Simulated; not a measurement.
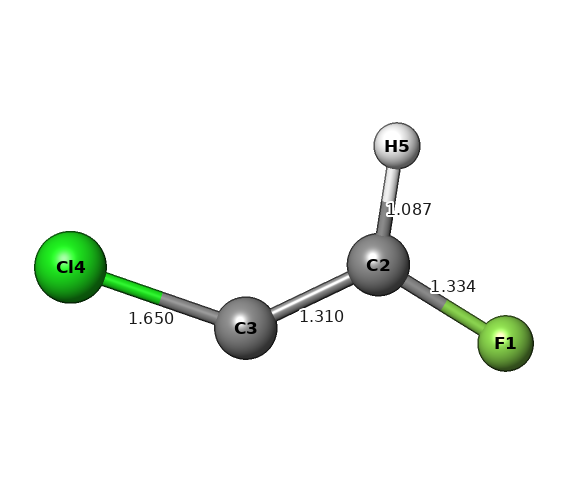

The numbers beside the sticks are distances in Å. Sticks don't show bond order. The species is neutral and a spin doublet. Computed geometry: PBE0-D4/def2-TZVP optimisation. No frequency run is at hand to confirm it as a minimum.

Question: Which of the marked bonds are single, double, triple or aromatic?

Answer: F1–C2 single; C2–C3 double; C2–H5 single; C3–Cl4 single. This is one Lewis structure.

Question: Give the structure as SMILES.

Answer: F/C=[C]/Cl

A run of the PBE0-D4/def2-TZVP relaxation behind this (5 atoms in its input) needed 36 s on 2 threads of Intel Xeon Platinum 8259CL. The host was shared with other jobs. The program was a development build.
